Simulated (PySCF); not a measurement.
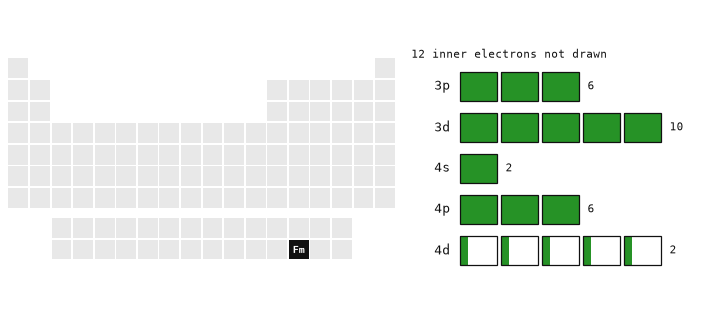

*Left, the place of fermium in the periodic table; right, the outer shells of the nominal configuration: a box for each of the 2l + 1 orbitals, shaded by the share of the shell that is filled, with the electron count at the right.*

**Run report: Fm⁶²⁺, atomic calculation**

Fm⁶²⁺, configuration 1s2 2s2 2p6 3s2 3p6 3d10 4s2 4p6 4d2, multiplicity 3. Computed at this level: unrestricted PBE0, even-tempered 17s11p8d4f3g, non-relativistic, point nucleus (PySCF).

**The input**
```python
from pyscf import gto, scf, dft, mp, cc
mol = gto.M(atom="Fm 0 0 0", charge=62, spin=2, symmetry="D2h",
            basis=gto.etbs([(0, 17, 10, 2.5), (1, 11, 13, 2.5), (2, 8, 13, 2.5), (3, 4, 53, 2.7), (4, 3, 80, 2.7)]))
mf = dft.UKS(mol, xc="PBE0")
mf.irrep_nelec = {'Ag': (7, 6), 'B1g': (2, 1), 'B2g': (1, 1), 'B3g': (1, 1), 'B1u': (3, 3), 'B2u': (3, 3), 'B3u': (3, 3)}
mf.kernel()
```

The script is an equivalent of what the driver set up; the driver started from orbitals of its own, so the log can be shorter than this script's would be, and it computed the properties (radii, ⟨L²⟩, response) afterwards. It held the occupations shell by shell, which the script's counts by irreducible representation don't always enforce.

Hardware: 1 CPU thread, shared host.

**Output (extracts)**
```
damping factor = 0
level_shift factor = 0
DIIS = <class 'pyscf.scf.diis.CDIIS'>
diis_start_cycle = 1
diis_space = 10
diis_damp = 0
SCF conv_tol = 1e-09
SCF conv_tol_grad = None
number electrons alpha = 20  beta = 18
XC functionals = PBE0
    C. Adamo and V. Barone.,  J. Chem. Phys. 110, 6158 (1999)
    M. Ernzerhof and G. E. Scuseria.,  J. Chem. Phys. 110, 5029 (1999)
cycle= 1 E= -28116.021688003  delta_E= -0.0116  |g|= 0.0189  |ddm|= 0.0673
cycle= 2 E= -28116.0216901227  delta_E= -2.12e-06  |g|= 0.000577  |ddm|= 0.00145
cycle= 3 E= -28116.0216901252  delta_E= -2.45e-09  |g|= 4.22e-05  |ddm|= 1.55e-05
cycle= 4 E= -28116.0216901251  delta_E= 4.37e-11  |g|= 2.86e-06  |ddm|= 1.07e-06
converged SCF energy = -28116.0216901251  <S^2> = 2.0000621  2S+1 = 3.0000414
```

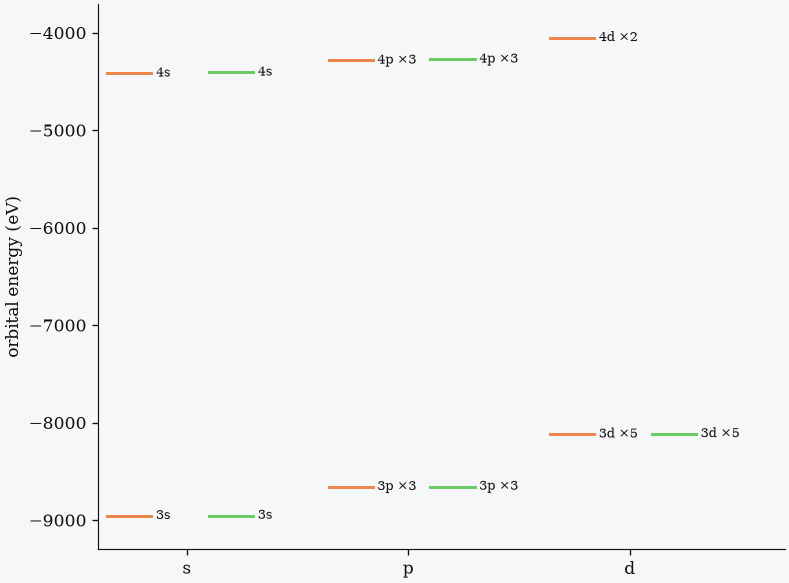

*Orbital energies of the mean field, from the top down to −8956 eV, by angular momentum, α spin at the left of each column and β at the right; ×n counts the orbitals under one label.*

The highest filled orbital is 4d α at −4050 eV, the lowest empty one d α at −4026 eV.

**Summary**

- outcome: converged
- total energy: −28116.0217 hartree
- kinetic energy: 28106.6522 hartree
- ⟨S²⟩: 2.000
- ⟨L²⟩: 12.00
- SCF iterations: 4
- CPU time: 5.4 s (integrals apart)

**Remarks**

Relativity is left out, which matters for an atom this heavy.
